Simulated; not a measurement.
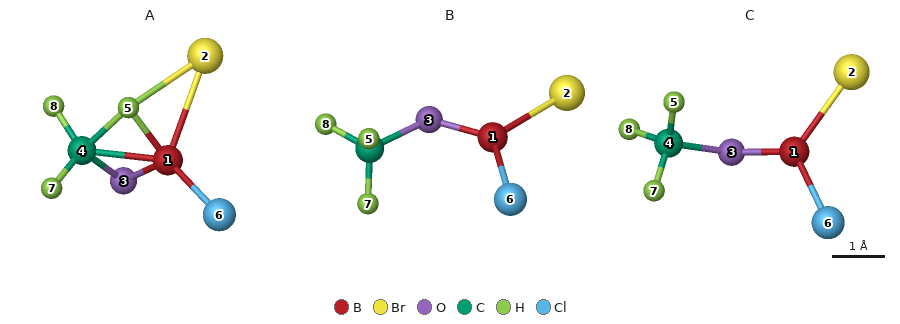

3 geometries from one relaxation of CH$_{3}$BBrClO (started from a transition state, displaced along its imaginary mode), in shuffled order. The picture is a ball-and-stick view, seen at a tilt.

Level of theory: RKS PBE0-D4/def2-TZVP. (force threshold 0.005 eV/Å; at most 200 steps)

**Put them in the order of the run, from the start to the converged end.**

A, C, B. They are steps 0, 7, 41, at +247.4 kJ/mol, +38.8 kJ/mol relative to the last. After 33 accepted moves (41 points after the start) the energy has fallen by 247.4 kJ/mol. The largest force component goes from 1.9 to 0.002 eV/Å. The line search rejected the trial steps at points 12, 18, 19, 21, 25, 32, 37, 39 of the run. The forces were under the threshold at step 38, but the run went on from there. The atom that moves furthest after the best rigid fit is Br2 (1.70 Å). Largest moves by element: Br 1.70 Å, H 1.49 Å, O 1.33 Å, B 0.67 Å, Cl 0.38 Å, C 0.29 Å. Near-neighbour distances that change, for instance: Br2–H5 1.898 → 4.556 Å, B1–H5 1.395 → 2.761 Å, Br2–C4 3.036 → 4.167 Å, B1–C4 1.686 → 2.426 Å. Bonds break, among them: B1–H5 (1.40 → 2.76 Å). Among the angles between lasting bonds that change: B1–O3–C4 74.0° → 123.7°, H5–C4–H8 88.4° → 109.8°, H5–C4–H7 124.9° → 109.2°. Groups turn about B1–O3 by about 105°, O3–C4 by about 45°. The run took 53 s on 8 threads of Intel Xeon 6975P-C (shared host).
